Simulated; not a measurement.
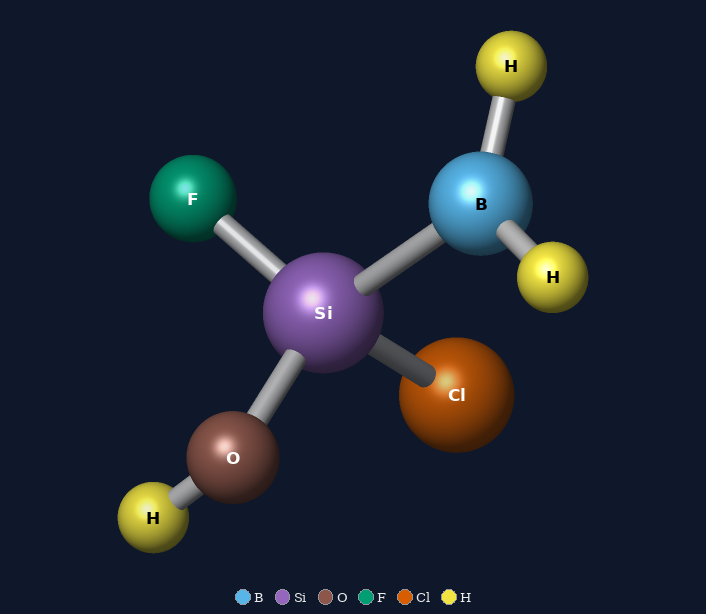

The picture shows the input geometry.

Input:

```yaml
crystal:
  periodic: [false, false, false]
  atoms:
    - {symbol: B, position_ang: [-1.034669, 1.091072, -0.158326]}
    - {symbol: Si, position_ang: [0.320954, -0.370326, -0.184036]}
    - {symbol: O, position_ang: [0.402630, -1.160841, 1.232069]}
    - {symbol: F, position_ang: [0.128217, -1.436083, -1.353687]}
    - {symbol: Cl, position_ang: [2.092338, 0.590027, -0.607321]}
    - {symbol: H, position_ang: [-1.596094, 1.418971, -1.158406]}
    - {symbol: H, position_ang: [-1.234221, 1.704779, 0.844636]}
    - {symbol: H, position_ang: [1.013045, -1.894700, 1.329269]}
basis:
  gaussian: {orbitals: "6-31G*"}
hamiltonian: {xc: {name: PBE}}
md: {timestep: 2 fs, n_steps: 50, ensemble: nvt_langevin, temperature: 300, initial_velocities: maxwell_boltzmann, friction: 0.01, seed: 955}
```

Command:

```sh
dft run in.yaml --threads 2 --pin off --events-out ev --progress --plain --max-ram 4352MiB
```

Result (its end):

```
mean field -25876.11184433 eV, -950.9295708207 hartree, gradient 1.6e-5 eV, S^2 0.000000; 1 other end points of the search recorded, 0 dependent functions left out
the calculation of the forces begins
reference -25876.11187816 eV, -950.9295720640 hartree; 28, 28 occupied and 61, 61 virtual orbitals, 969 factors
md step    50: t =   100.00 fs  T =   197.7 K  F+E_penalty+E_count = -25876.11184433 eV  E_kin = 0.204469 eV  (28 SCF iters)
Total energy: -25876.11187816 eV, -950.9295720640 hartree
Atom 0 at    -0.913215     1.342708     0.000283 Å, force     0.281738    -0.585664    -0.597155 eV/Å
Atom 1 at     0.121138    -0.419361    -0.185672 Å, force    -0.646047    -0.239796     0.896484 eV/Å
Atom 2 at     0.166237    -1.333800     1.246353 Å, force    -0.109902     0.328250    -1.038176 eV/Å
Atom 3 at    -0.175216    -1.393729    -1.464786 Å, force    -0.347926     0.079503     0.391005 eV/Å
Atom 4 at     1.964697     0.308463    -0.691791 Å, force     0.856340     0.431465    -0.083478 eV/Å
Atom 5 at    -1.449701     1.734834    -1.011954 Å, force    -0.025805     0.037103     0.201699 eV/Å
Atom 6 at    -0.844863     2.064285     0.955130 Å, force    -0.010603    -0.117579     0.113754 eV/Å
Atom 7 at     0.503608    -2.241749     1.087680 Å, force     0.002205     0.066717     0.115866 eV/Å
Dipole moment:    -0.197138    -0.115644     0.125725 e Å
```

The run converged.

Timing: the run behind this (8 atoms in its input) needed 68 s (wall time) on 2 threads of Arm Neoverse V2. The host was shared with other jobs. The program was a development build.
